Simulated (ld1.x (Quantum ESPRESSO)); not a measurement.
# Run report: Ga, pseudopotential generation

- system: gallium (Ga, Z = 31), core [Ne] 3s2, reference valence 3p6 3d10 4s2 4p1, valence charge 19.
- method: RRKJ potential, PBEsol, scalar-relativistic, made with ld1.x (Quantum ESPRESSO) 7.5

**What the run reported**

| quantity | value |
| --- | --- |
| outcome | ended with an error |
| hardware | 1 CPU thread, shared host |

**What went wrong**

The generator stopped with the message “compute_phi: phi has nodes before r_c”. In words: the RRKJ expansion in Bessel functions gave a pseudo-wave with a node inside its radius.

**The input**
```
 &input
   title='Ga', zed=31., rel=1, dft='PBESOL', iswitch=3,
   config='[Ar] 3d10 4s2 4p1',
   nld=3, rlderiv=1.90, eminld=-9.0, emaxld=5.0, deld=0.04
 /
 &inputp
   pseudotype=2, tm=.false., lloc=1,
   nlcc=.true., new_core_ps=.true., rcore=0.95,
   file_pseudopw='Ga.UPF', file_wfcaegen='ae.wfc', file_wfcncgen='nc.wfc', file_beta='beta', file_chi='chi'
 /
3
4S  1  0   2.00   0.00  1.75  1.75  0.0
3D  3  2  10.00   0.00  1.10  1.10  0.0
3P  2  1   6.00   0.00  1.05  1.05  0.0
 &test
   configts(1)='3p6 3d10 4s2 4p1'
 /
```

Launched with:
```bash
ld1.x < Ga.in > Ga.out
```

**Output**
```
     Program LD1 v.7.5
     --------------------------- All-electron run ----------------------------

     Ga
     scalar relativistic calculation

     atomic number is 31.00
     dft =PBESOL   lsd =0 sic =0 latt =0  beta=0.20 tr2=1.0E-14
     Exchange-correlation= PBESOL
                           (   1   4  10   8   0   0   0)
     mesh =1205 r(mesh) = 101.09016 a.u. xmin = -7.00 dx = 0.01250
     1 Ry =  13.60569312 eV, c = 137.03599908

     n l     nl                  e(Ry)          e(Ha)          e(eV)
     1 0     1S 1( 2.00)      -751.2393      -375.6196    -10221.1308
     2 0     2S 1( 2.00)       -92.6973       -46.3486     -1261.2108
     2 1     2P 1( 6.00)       -80.7184       -40.3592     -1098.2298
     3 0     3S 1( 2.00)       -10.8614        -5.4307      -147.7773
     3 1     3P 1( 6.00)        -7.2530        -3.6265       -98.6819
     3 2     3D 1(10.00)        -1.4084        -0.7042       -19.1618
     4 0     4S 1( 2.00)        -0.6587        -0.3294        -8.9623
     4 1     4P 1( 1.00)        -0.1889        -0.0945        -2.5706

     final scf error:  5.8E-15 reached in  29 iterations

     Etot =   -3884.919876 Ry,   -1942.459938 Ha,  -52857.027641 eV

     Ekin =    3950.569792 Ry,    1975.284896 Ha,   53750.240245 eV
     Encl =   -9365.519737 Ry,   -4682.759868 Ha, -127424.387475 eV
     Eh   =    1677.958912 Ry,     838.979456 Ha,   22829.794027 eV
     Exc  =    -147.928843 Ry,     -73.964421 Ha,   -2012.674438 eV

     normalization and overlap integrals

     s(1S/1S) =  1.000000  <r> =   0.0486  <r2> =    0.0032  r(max) =   0.0319
     s(2S/2S) =  1.000000  <r> =   0.2180  <r2> =    0.0561  r(max) =   0.1833
     s(2P/2P) =  1.000000  <r> =   0.1908  <r2> =    0.0446  r(max) =   0.1464
     s(3S/3S) =  1.000000  <r> =   0.6523  <r2> =    0.4915  r(max) =   0.5647
     s(3P/3P) =  1.000000  <r> =   0.6795  <r2> =    0.5450  r(max) =   0.5647
     s(3D/3D) =  1.000000  <r> =   0.8108  <r2> =    0.8637  r(max) =   0.5305
     s(4S/4S) =  1.000000  <r> =   2.3400  <r2> =    6.3737  r(max) =   1.8984
     s(4P/4P) =  1.000000  <r> =   3.3910  <r2> =   13.9148  r(max) =   2.5307

     ------------------------ End of All-electron run ------------------------

     --------------------- Generating NC pseudopotential ---------------------

      Generating local pot.: lloc=1, matching radius rcloc =   1.0500

      Computing core charge for nlcc:

       r > 0.95 : true rho core
      Core charge pseudized with two Bessel functions
      Integrated core pseudo-charge :   3.50

      Wfc   4S  rcut= 1.761  Estimated cut-off energy=       39.44 Ry
     l=   0 Node at 0.46232498
      This function has    1 nodes for 0 < r <    1.761

 %%%%%%%%%%%%%%%%%%%%%%%%%%%%%%%%%%%%%%%%%%%%%%%%%%%%%%%%%%%%%%%%%%%%%%%%%%%%%%
     Error in routine compute_phi (1):
     phi has nodes before r_c
 %%%%%%%%%%%%%%%%%%%%%%%%%%%%%%%%%%%%%%%%%%%%%%%%%%%%%%%%%%%%%%%%%%%%%%%%%%%%%%

     stopping ...
```

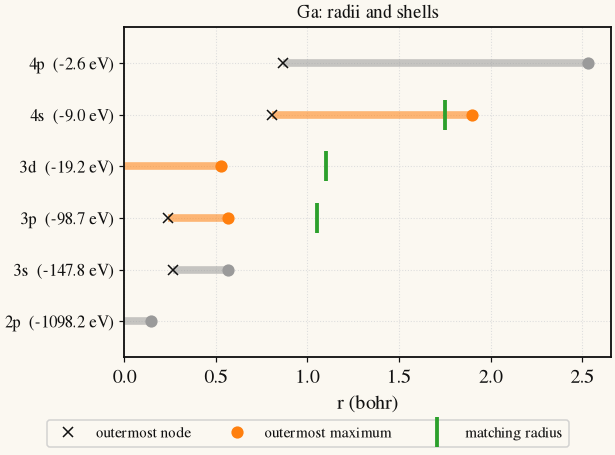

*Outer shells of the all-electron reference atom: each bar runs from the outermost node (or the nucleus) to the outermost maximum of u(r); the tick is the radius chosen for the pseudo-wave. Shells without a tick have no pseudo-wave of their own. Levels, nodes and maxima are from ld1.x, scalar-relativistic.*

- Radii against the shells: 3p: 1.05 bohr, outside the maximum; 3d: 1.10 bohr, outside the maximum; 4s: 1.75 bohr, between node and maximum.

The run behind this lasted 0.08 s of wall time on one thread (processor not recorded).
